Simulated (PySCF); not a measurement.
**C₄H₇Ga: NMR shifts at several levels of theory**

Aim: compute the NMR shifts of C₄H₇Ga (`CC#C[CH2][GaH2]`) at several levels, and see how far they spread and what each costs.

Programs: PySCF 2.14.0, with density-fitted response routines of our own. Each step states its level of theory. These are calculated values for one molecule in the gas phase, unless marked as measured. Atoms count from 0, in the outputs and in this text.

1 further run of the same task is left out (for a known fault of the program).

## (1) Starting geometry

12 atoms, charge 0, multiplicity 1; geometry from: GFN2-xTB. The atoms were then displaced at random by about 0.01 Å, so the start is not that level's minimum.

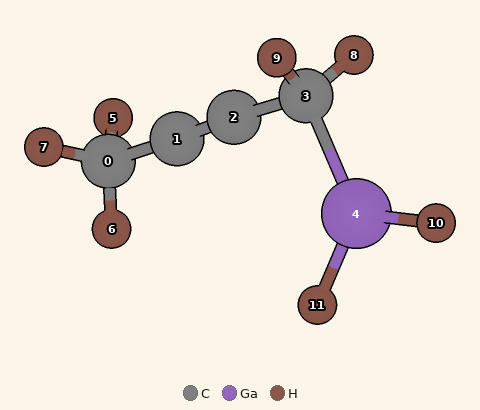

The starting geometry (carbon grey, gallium purple, hydrogen brown), atoms numbered.

## (2) Geometry optimisation at PBE0-D3(BJ)/def2-SVP

What the job is given:

```
{"job": {"xc": "PBE0", "basis": "def2-SVP", "d3": "d3bj", "grid": 1, "shake": 0.01, "kind": "geom"}, "charge": 0, "multiplicity": 1}
C     -2.513470    -0.556350     0.341610
C     -1.211440     0.000710     0.117580
C     -0.148710     0.496730    -0.091360
C      1.223700     1.054980    -0.310750
Ga     2.521290    -0.364630     0.342020
H     -3.150980    -0.382420    -0.554690
H     -2.467360    -1.598440     0.557650
H     -2.992370    -0.017260     1.172060
H      1.336000     1.274210    -1.354410
H      1.304490     1.993390     0.253270
H      4.101210    -0.216230     0.279920
H      2.037340    -1.712950     1.002800
```

Launch:

```bash
$ OMP_NUM_THREADS=1 python probes_run.py task.json out
```

The driver reads the jobs from task.json and runs them one after another.

Log:

```text
step   0  E = -2080.60042661  max force = 0.067311
step   1  E = -2080.60746481  max force = 0.012356
step   2  E = -2080.60819033  max force = 0.005664
step   3  E = -2080.60834805  max force = 0.000923
step   4  E = -2080.60836520  max force = 0.000635
step   5  E = -2080.60837142  max force = 0.000348
optimisation converged
```

It took 34 s on 1 thread of Arm Neoverse V2, shared host; peak memory 0.52 GiB.

Relaxation path:

```
step  energy from step 0 (eV)  largest force component (eV/Å)
   0                   0.0000                          3.4613
   1                  -0.1915                          0.6354
   2                  -0.2113                          0.2913
   3                  -0.2156                          0.0475
   4                  -0.2160                          0.0327
   5                  -0.2162                          0.0179
```

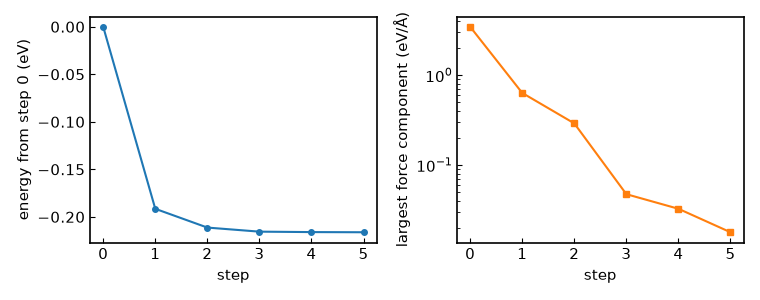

Energy and force, step by step.

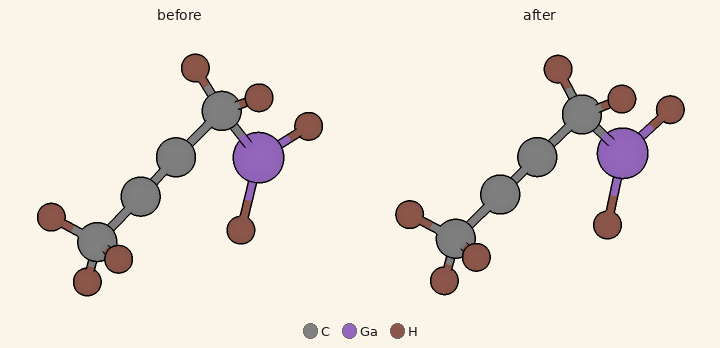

The geometry before (left) and after (right).

Distances of close pairs at the start and the end, largest changes first:

```
   bond  before (Å)  after (Å)  change (Å)
  C2–C3       1.498      1.447      -0.051
 C3–Ga4       2.031      1.990      -0.041
  C0–H6       1.065      1.102      +0.037
  C3–H8       1.072      1.105      +0.033
  C1–C2       1.191      1.214      +0.023
  C0–C1       1.434      1.455      +0.021
Ga4–H10       1.588      1.576      -0.012
  C0–H5       1.114      1.102      -0.012
```

The final coordinates are the input of the step that follows.

```
                         at the end point                 value
  point group (found at 0.08 Å tolerance)                    C1
rotational constants (GHz, main isotopes)  11.997, 1.071, 0.996
                        dipole moment (D)                  0.23
```

## (3) Nuclear shieldings: PBE0/pcSseg-1

What the job is given:

```
{"job": {"kind": "nmr", "xc": "PBE0", "basis": "pcSseg-1", "pop": false}, "charge": 0, "multiplicity": 1}
C     -2.602437    -0.506750     0.325953
C     -1.257500     0.007260     0.118699
C     -0.141314     0.451127    -0.060057
C      1.211053     0.929371    -0.250410
Ga     2.613243    -0.350140     0.345857
H     -3.229562    -0.361228    -0.568172
H     -2.594244    -1.584627     0.555074
H     -3.098993     0.006243     1.164991
H      1.415268     1.161886    -1.311530
H      1.388005     1.874463     0.295383
H      4.119948     0.061194     0.133794
H      2.216440    -1.717130     1.006229
```

Level: GIAO PBE0/pcSseg-1 NMR shielding, non-relativistic, gas phase.

Log:

```text
coarse grid: 45440 points
cycle   1  E = -2080.6397078308  dE = -1.616e-01  |g| = 9.982e-01  |ddm| = 3.653e+00
cycle   2  E = -2080.5988338538  dE =  4.087e-02  |g| = 1.138e+00  |ddm| = 1.410e+00
cycle   3  E = -2080.7366986457  dE = -1.379e-01  |g| = 7.750e-02  |ddm| = 7.781e-01
cycle   4  E = -2080.7371361180  dE = -4.375e-04  |g| = 3.122e-02  |ddm| = 6.377e-02
cycle   5  E = -2080.7373371186  dE = -2.010e-04  |g| = 1.501e-02  |ddm| = 3.721e-02
cycle   6  E = -2080.7373899814  dE = -5.286e-05  |g| = 3.193e-03  |ddm| = 1.234e-02
cycle   7  E = -2080.7373925995  dE = -2.618e-06  |g| = 3.739e-04  |ddm| = 3.932e-03
final grid: 95728 points
cycle   8  E = -2080.7374099026  dE = -3.793e-10  |g| = 4.239e-04  |ddm| = 2.087e-03
cycle   9  E = -2080.7374098454  dE =  5.715e-08  |g| = 6.532e-04  |ddm| = 9.206e-04
cycle  10  E = -2080.7374099388  dE = -9.334e-08  |g| = 1.513e-04  |ddm| = 5.435e-04
cycle  11  E = -2080.7374099446  dE = -5.864e-09  |g| = 1.134e-05  |ddm| = 1.295e-04
cycle  12  E = -2080.7374099446  dE = -3.001e-11  |g| = 2.888e-06  |ddm| = 1.215e-05
converged SCF energy = -2080.7374099446

GIAO shielding tensors (ppm)
atom      isotropic    diamagn.    paramagn.     s11        s22        s33       span
  0 C      179.316     252.335     -73.019    171.205    171.766    194.976     23.771
  1 C      106.190     266.435    -160.246     18.110     33.107    267.351    249.241
  2 C      101.384     259.222    -157.839      5.948     22.824    275.379    269.431
  3 C      173.314     257.379     -84.065    154.613    180.000    185.330     30.717
  4 Ga    1091.167    2636.635   -1545.468    867.226   1026.176   1380.099    512.873
  5 H       29.418      28.129       1.289     24.344     27.562     36.349     12.005
  6 H       29.373      29.519      -0.146     24.171     27.876     36.072     11.901
  7 H       29.422      28.035       1.386     24.461     27.572     36.231     11.770
  8 H       29.522      29.818      -0.297     23.967     28.857     35.741     11.774
  9 H       29.592      29.340       0.253     24.046     28.889     35.842     11.796
 10 H       24.998      27.107      -2.109     19.644     21.176     34.173     14.529
 11 H       24.976      27.594      -2.618     20.472     21.357     33.099     12.626
```

Wall time 12 s (1 thread of Arm Neoverse V2, shared host); peak memory 0.87 GiB.

Shifts follow as δ = σ(reference) − σ, with reference shieldings (ppm) from runs at the same level and on the same kind of geometry: ¹H TMS 31.27, ¹³C TMS 184.4, ⁷¹Ga GaH4- 1710. The references are single molecules in the gas phase. Shifts against hydride references such as AlH4− lie on their own scale. Atoms listed in one row are averaged.

```
     atoms                                     environment  σ (ppm)  δ (ppm)
        C2                                   alkyne carbon    101.4     83.0
        C1                                   alkyne carbon    106.2     78.2
        C3                propargylic sp3 CH2 bonded to Ga    173.3     11.1
        C0                       propargylic methyl carbon    179.3      5.1
  H10, H11                    hydrogen on a Ga bonded to C    24.99     6.28
H5, H6, H7         hydrogen on a propargylic methyl carbon    29.40     1.86
    H8, H9  hydrogen on a propargylic sp3 CH2 bonded to Ga    29.56     1.71
       Ga4                             Ga bonded to C, 2 H     1091      619
```

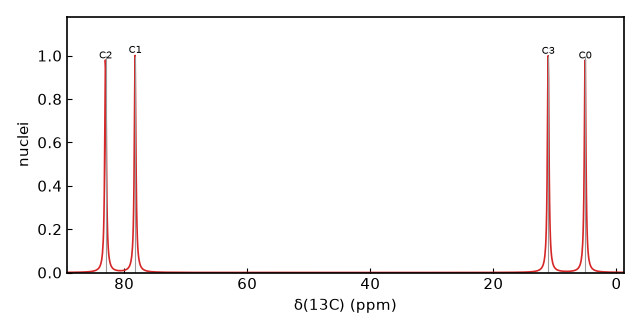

¹³C lines at the computed shifts, without couplings. Lines are broadened to a width of 0.31 ppm (Lorentzian).

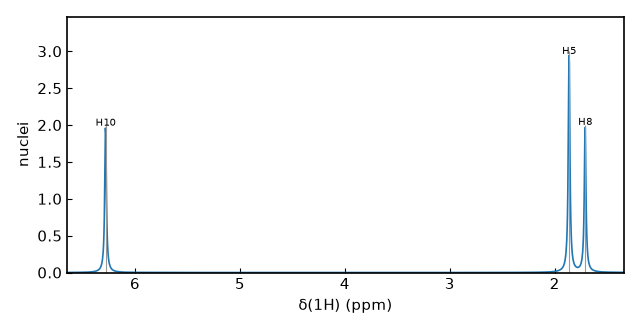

¹H lines at the computed shifts, without couplings. Lines are broadened to a width of 0.02 ppm (Lorentzian).

## (4) NMR shieldings: mPW1PW91/pcSseg-1

Same as in step 3 but for these lines:

```diff
@@ -1,2 +1,2 @@
-{"job": {"kind": "nmr", "xc": "PBE0", "basis": "pcSseg-1", "pop": false}, "charge": 0, "multiplicity": 1}
+{"job": {"kind": "nmr", "xc": "mPW1PW91", "basis": "pcSseg-1", "pop": false}, "charge": 0, "multiplicity": 1}
 C     -2.602437    -0.506750     0.325953
```

With the program's defaults for keys left out, this is: GIAO mPW1PW91/pcSseg-1 NMR shielding, non-relativistic, gas phase.

Log:

```text
coarse grid: 45440 points
cycle   1  E = -2081.2123957444  dE = -1.606e-01  |g| = 9.868e-01  |ddm| = 3.653e+00
cycle   2  E = -2081.1727792718  dE =  3.962e-02  |g| = 1.126e+00  |ddm| = 1.422e+00
cycle   3  E = -2081.3085596254  dE = -1.358e-01  |g| = 7.758e-02  |ddm| = 7.750e-01
cycle   4  E = -2081.3089838520  dE = -4.242e-04  |g| = 3.205e-02  |ddm| = 6.492e-02
cycle   5  E = -2081.3091969136  dE = -2.131e-04  |g| = 1.531e-02  |ddm| = 3.822e-02
cycle   6  E = -2081.3092520111  dE = -5.510e-05  |g| = 3.195e-03  |ddm| = 1.259e-02
cycle   7  E = -2081.3092546471  dE = -2.636e-06  |g| = 3.702e-04  |ddm| = 4.002e-03
final grid: 95728 points
cycle   8  E = -2081.3092562664  dE = -3.151e-09  |g| = 4.228e-04  |ddm| = 2.219e-03
cycle   9  E = -2081.3092562095  dE =  5.685e-08  |g| = 6.539e-04  |ddm| = 8.935e-04
cycle  10  E = -2081.3092563014  dE = -9.184e-08  |g| = 1.487e-04  |ddm| = 5.319e-04
cycle  11  E = -2081.3092563070  dE = -5.643e-09  |g| = 1.240e-05  |ddm| = 1.263e-04
cycle  12  E = -2081.3092563070  dE = -2.819e-11  |g| = 3.142e-06  |ddm| = 1.305e-05
converged SCF energy = -2081.3092563070

GIAO shielding tensors (ppm)
atom      isotropic    diamagn.    paramagn.     s11        s22        s33       span
  0 C      178.187     252.146     -73.959    170.171    170.739    193.650     23.478
  1 C      105.495     266.598    -161.103     17.147     32.090    267.248    250.100
  2 C      100.755     259.130    -158.375      5.138     21.920    275.207    270.068
  3 C      172.536     257.476     -84.939    154.126    178.968    184.515     30.389
  4 Ga    1087.857    2636.762   -1548.905    864.523   1024.237   1374.811    510.287
  5 H       29.465      28.180       1.285     24.422     27.619     36.354     11.932
  6 H       29.421      29.574      -0.153     24.249     27.934     36.079     11.829
  7 H       29.469      28.089       1.380     24.540     27.629     36.238     11.698
  8 H       29.580      29.883      -0.303     24.051     28.920     35.768     11.717
  9 H       29.649      29.399       0.250     24.129     28.952     35.867     11.738
 10 H       25.086      27.147      -2.060     19.732     21.256     34.271     14.539
 11 H       25.061      27.647      -2.586     20.565     21.422     33.196     12.631
```

It took 12 s on 1 thread of Arm Neoverse V2, shared host; peak memory 0.8 GiB.

In short: δ C2 82.8, C1 78.0, C3 11.0, C0 5.4, H10 6.24, H5 1.87 ppm (means over like atoms).

## (5) Shielding tensors: WP04/pcSseg-1

Same as in step 4 but for these lines:

```diff
@@ -1,2 +1,2 @@
-{"job": {"kind": "nmr", "xc": "mPW1PW91", "basis": "pcSseg-1", "pop": false}, "charge": 0, "multiplicity": 1}
+{"job": {"kind": "nmr", "xc": "WP04", "basis": "pcSseg-1", "pop": false}, "charge": 0, "multiplicity": 1}
 C     -2.602437    -0.506750     0.325953
```

With the program's defaults for keys left out, this is: GIAO WP04/pcSseg-1 NMR shielding, non-relativistic, gas phase.

Log:

```text
coarse grid: 45440 points
cycle   1  E = -2095.7975727268  dE = -2.174e-01  |g| = 6.854e-01  |ddm| = 3.723e+00
cycle   2  E = -2095.7470893005  dE =  5.048e-02  |g| = 8.088e-01  |ddm| = 1.696e+00
cycle   3  E = -2095.9022637078  dE = -1.552e-01  |g| = 1.114e-01  |ddm| = 1.038e+00
cycle   4  E = -2095.9030934092  dE = -8.297e-04  |g| = 7.882e-02  |ddm| = 1.220e-01
cycle   5  E = -2095.9044402719  dE = -1.347e-03  |g| = 3.118e-02  |ddm| = 7.690e-02
cycle   6  E = -2095.9046579241  dE = -2.177e-04  |g| = 4.496e-03  |ddm| = 2.354e-02
cycle   7  E = -2095.9046629062  dE = -4.982e-06  |g| = 5.748e-04  |ddm| = 5.903e-03
final grid: 95728 points
cycle   8  E = -2095.9046604593  dE =  3.250e-08  |g| = 8.364e-04  |ddm| = 3.040e-03
cycle   9  E = -2095.9046602225  dE =  2.369e-07  |g| = 1.407e-03  |ddm| = 1.605e-03
cycle  10  E = -2095.9046605558  dE = -3.333e-07  |g| = 3.494e-04  |ddm| = 1.031e-03
cycle  11  E = -2095.9046605859  dE = -3.012e-08  |g| = 2.675e-05  |ddm| = 2.601e-04
cycle  12  E = -2095.9046605862  dE = -2.224e-10  |g| = 4.265e-06  |ddm| = 3.989e-05
converged SCF energy = -2095.9046605862

GIAO shielding tensors (ppm)
atom      isotropic    diamagn.    paramagn.     s11        s22        s33       span
  0 C      164.796     255.199     -90.403    156.665    157.348    180.375     23.710
  1 C       99.513     266.061    -166.547      9.552     23.520    265.469    255.917
  2 C       94.625     258.571    -163.945     -2.788     13.502    273.162    275.950
  3 C      161.048     260.519     -99.471    146.044    162.451    174.650     28.606
  4 Ga    1141.812    2642.493   -1500.681    955.325   1099.142   1370.968    415.642
  5 H       29.723      28.618       1.105     25.052     27.992     36.126     11.073
  6 H       29.688      30.582      -0.894     24.886     28.295     35.882     10.997
  7 H       29.729      28.504       1.225     25.168     27.996     36.021     10.853
  8 H       29.957      30.526      -0.569     24.823     29.338     35.709     10.887
  9 H       30.012      29.872       0.140     24.889     29.367     35.781     10.892
 10 H       26.221      28.087      -1.866     20.950     22.246     35.467     14.517
 11 H       26.190      28.891      -2.701     21.790     22.340     34.439     12.649
```

Run time: 12 s. Hardware: 1 thread of Arm Neoverse V2, shared host; peak memory 0.76 GiB.

In short: δ C2 77.8, C1 72.9, C3 11.4, C0 7.6, H10 5.36, H5 1.85 ppm (means over like atoms).

## (6) Nuclear shieldings: B97-2/pcSseg-1

Same as in step 5 but for these lines:

```diff
@@ -1,2 +1,2 @@
-{"job": {"kind": "nmr", "xc": "WP04", "basis": "pcSseg-1", "pop": false}, "charge": 0, "multiplicity": 1}
+{"job": {"kind": "nmr", "xc": "B97-2", "basis": "pcSseg-1", "pop": false}, "charge": 0, "multiplicity": 1}
 C     -2.602437    -0.506750     0.325953
```

With the program's defaults for keys left out, this is: GIAO B97-2/pcSseg-1 NMR shielding, non-relativistic, gas phase.

Log:

```text
coarse grid: 45440 points
cycle   1  E = -2081.5432864475  dE = -1.832e-01  |g| = 8.871e-01  |ddm| = 3.666e+00
cycle   2  E = -2081.5062035062  dE =  3.708e-02  |g| = 1.019e+00  |ddm| = 1.402e+00
cycle   3  E = -2081.6286433875  dE = -1.224e-01  |g| = 8.275e-02  |ddm| = 7.763e-01
cycle   4  E = -2081.6291199165  dE = -4.765e-04  |g| = 3.600e-02  |ddm| = 6.817e-02
cycle   5  E = -2081.6293908267  dE = -2.709e-04  |g| = 1.711e-02  |ddm| = 4.240e-02
cycle   6  E = -2081.6294607802  dE = -6.995e-05  |g| = 3.195e-03  |ddm| = 1.401e-02
cycle   7  E = -2081.6294634610  dE = -2.681e-06  |g| = 3.829e-04  |ddm| = 4.229e-03
final grid: 95728 points
cycle   8  E = -2081.6294458775  dE = -4.040e-09  |g| = 4.714e-04  |ddm| = 2.230e-03
cycle   9  E = -2081.6294458089  dE =  6.853e-08  |g| = 7.399e-04  |ddm| = 9.990e-04
cycle  10  E = -2081.6294459142  dE = -1.053e-07  |g| = 1.728e-04  |ddm| = 5.974e-04
cycle  11  E = -2081.6294459218  dE = -7.567e-09  |g| = 1.458e-05  |ddm| = 1.458e-04
cycle  12  E = -2081.6294459218  dE = -4.184e-11  |g| = 3.801e-06  |ddm| = 1.656e-05
converged SCF energy = -2081.6294459218

GIAO shielding tensors (ppm)
atom      isotropic    diamagn.    paramagn.     s11        s22        s33       span
  0 C      177.889     252.328     -74.439    169.836    170.436    193.396     23.560
  1 C      107.975     266.488    -158.513     21.088     35.744    267.093    246.004
  2 C      103.249     259.224    -155.974      9.204     25.747    274.798    265.594
  3 C      172.665     257.391     -84.726    154.979    178.161    184.854     29.876
  4 Ga    1105.847    2637.749   -1531.903    887.843   1049.441   1380.256    492.413
  5 H       29.509      28.263       1.246     24.509     27.688     36.331     11.822
  6 H       29.465      29.711      -0.246     24.334     28.000     36.061     11.727
  7 H       29.514      28.167       1.347     24.627     27.698     36.215     11.588
  8 H       29.635      29.950      -0.315     24.153     28.993     35.758     11.605
  9 H       29.702      29.453       0.249     24.229     29.025     35.853     11.624
 10 H       25.212      27.302      -2.089     19.869     21.373     34.395     14.525
 11 H       25.196      27.841      -2.645     20.700     21.559     33.329     12.629
```

It took 11 s on 1 thread of Arm Neoverse V2, shared host; peak memory 0.8 GiB.

Key values: δ C2 80.4, C1 75.7, C3 11.0, C0 5.8, H10 6.17, H5 1.88 ppm (means over like atoms).

## (7) Shielding tensors: BHandHLYP/pcSseg-1

Same as in step 6 but for these lines:

```diff
@@ -1,2 +1,2 @@
-{"job": {"kind": "nmr", "xc": "B97-2", "basis": "pcSseg-1", "pop": false}, "charge": 0, "multiplicity": 1}
+{"job": {"kind": "nmr", "xc": "BHandHLYP", "basis": "pcSseg-1", "pop": false}, "charge": 0, "multiplicity": 1}
 C     -2.602437    -0.506750     0.325953
```

Level: GIAO BHandHLYP/pcSseg-1 NMR shielding, non-relativistic, gas phase.

Log:

```text
coarse grid: 45440 points
cycle   1  E = -2080.9884277641  dE = -8.807e-02  |g| = 7.708e-01  |ddm| = 3.647e+00
cycle   2  E = -2081.0037996808  dE = -1.537e-02  |g| = 7.148e-01  |ddm| = 1.010e+00
cycle   3  E = -2081.0511699592  dE = -4.737e-02  |g| = 5.817e-02  |ddm| = 4.223e-01
cycle   4  E = -2081.0514868762  dE = -3.169e-04  |g| = 1.735e-02  |ddm| = 5.821e-02
cycle   5  E = -2081.0515580508  dE = -7.117e-05  |g| = 7.041e-03  |ddm| = 2.376e-02
cycle   6  E = -2081.0515672627  dE = -9.212e-06  |g| = 3.725e-03  |ddm| = 7.476e-03
cycle   7  E = -2081.0515707728  dE = -3.510e-06  |g| = 2.280e-04  |ddm| = 3.433e-03
final grid: 95728 points
cycle   8  E = -2081.0515729467  dE = -7.742e-09  |g| = 2.503e-04  |ddm| = 8.956e-04
cycle   9  E = -2081.0515729339  dE =  1.282e-08  |g| = 3.475e-04  |ddm| = 4.299e-04
cycle  10  E = -2081.0515729588  dE = -2.492e-08  |g| = 4.195e-05  |ddm| = 2.401e-04
cycle  11  E = -2081.0515729592  dE = -3.756e-10  |g| = 6.590e-06  |ddm| = 3.132e-05
converged SCF energy = -2081.0515729592

GIAO shielding tensors (ppm)
atom      isotropic    diamagn.    paramagn.     s11        s22        s33       span
  0 C      179.731     250.395     -70.664    172.669    173.158    193.366     20.697
  1 C      105.976     267.798    -161.822     16.125     31.760    270.044    253.920
  2 C      100.332     260.701    -160.369      3.054     20.859    277.082    274.027
  3 C      176.036     255.858     -79.822    157.488    183.639    186.982     29.494
  4 Ga    1170.644    2636.448   -1465.804    968.371   1117.293   1426.269    457.898
  5 H       29.600      27.979       1.621     24.464     27.745     36.591     12.126
  6 H       29.557      29.429       0.127     24.300     28.066     36.304     12.004
  7 H       29.603      27.888       1.716     24.581     27.755     36.474     11.892
  8 H       29.894      29.872       0.022     24.265     29.130     36.287     12.022
  9 H       29.962      29.382       0.580     24.343     29.165     36.377     12.035
 10 H       25.540      27.376      -1.836     20.243     21.507     34.871     14.627
 11 H       25.478      27.960      -2.482     21.094     21.600     33.740     12.647
```

It took 11 s on 1 thread of Arm Neoverse V2, shared host; peak memory 0.76 GiB.

This run: δ C2 83.6, C1 78.0, C3 7.9, C0 4.2, H10 5.93, H5 1.86 ppm (means over like atoms).

## (8) Nuclear shieldings: CAM-B3LYP/pcSseg-1

Same as in step 7 but for these lines:

```diff
@@ -1,2 +1,2 @@
-{"job": {"kind": "nmr", "xc": "BHandHLYP", "basis": "pcSseg-1", "pop": false}, "charge": 0, "multiplicity": 1}
+{"job": {"kind": "nmr", "xc": "CAM-B3LYP", "basis": "pcSseg-1", "pop": false}, "charge": 0, "multiplicity": 1}
 C     -2.602437    -0.506750     0.325953
```

Method: GIAO CAM-B3LYP/pcSseg-1 NMR shielding, non-relativistic, gas phase.

Log:

```text
coarse grid: 45440 points
cycle   1  E = -2081.1360328220  dE = -9.495e-02  |g| = 9.681e-01  |ddm| = 3.678e+00
cycle   2  E = -2081.1329393511  dE =  3.093e-03  |g| = 1.005e+00  |ddm| = 1.142e+00
cycle   3  E = -2081.2208725875  dE = -8.793e-02  |g| = 6.719e-02  |ddm| = 5.319e-01
cycle   4  E = -2081.2212626726  dE = -3.901e-04  |g| = 2.089e-02  |ddm| = 6.557e-02
cycle   5  E = -2081.2213720493  dE = -1.094e-04  |g| = 7.112e-03  |ddm| = 2.674e-02
cycle   6  E = -2081.2213804689  dE = -8.420e-06  |g| = 4.354e-03  |ddm| = 8.042e-03
cycle   7  E = -2081.2213851983  dE = -4.729e-06  |g| = 3.199e-04  |ddm| = 4.102e-03
final grid: 95728 points
cycle   8  E = -2081.2213836527  dE = -1.269e-08  |g| = 3.752e-04  |ddm| = 9.042e-04
cycle   9  E = -2081.2213836219  dE =  3.077e-08  |g| = 5.439e-04  |ddm| = 6.083e-04
cycle  10  E = -2081.2213836781  dE = -5.624e-08  |g| = 6.174e-05  |ddm| = 3.466e-04
cycle  11  E = -2081.2213836789  dE = -7.958e-10  |g| = 1.064e-05  |ddm| = 4.625e-05
converged SCF energy = -2081.2213836789

GIAO shielding tensors (ppm)
atom      isotropic    diamagn.    paramagn.     s11        s22        s33       span
  0 C      178.780     250.941     -72.161    171.349    171.852    193.140     21.790
  1 C      103.702     267.424    -163.722     13.449     28.672    268.984    255.534
  2 C       98.117     261.323    -163.207      0.003     17.818    276.530    276.527
  3 C      172.219     256.458     -84.239    151.740    180.995    183.923     32.183
  4 Ga    1051.783    2636.568   -1584.786    809.367    969.551   1376.429    567.062
  5 H       29.543      27.847       1.696     24.492     27.752     36.386     11.894
  6 H       29.497      29.391       0.106     24.326     28.056     36.109     11.783
  7 H       29.545      27.736       1.809     24.606     27.758     36.271     11.665
  8 H       29.721      29.715       0.006     24.196     29.120     35.846     11.650
  9 H       29.794      29.165       0.628     24.274     29.155     35.952     11.678
 10 H       25.076      27.213      -2.137     19.805     21.272     34.151     14.346
 11 H       25.014      27.825      -2.811     20.609     21.387     33.046     12.437
```

It took 16 s on 1 thread of Arm Neoverse V2, shared host; peak memory 0.9 GiB.

Key values: δ C2 84.3, C1 78.7, C3 10.2, C0 3.7, H10 6.28, H5 1.80 ppm (means over like atoms).

[end of part 1 of 2]
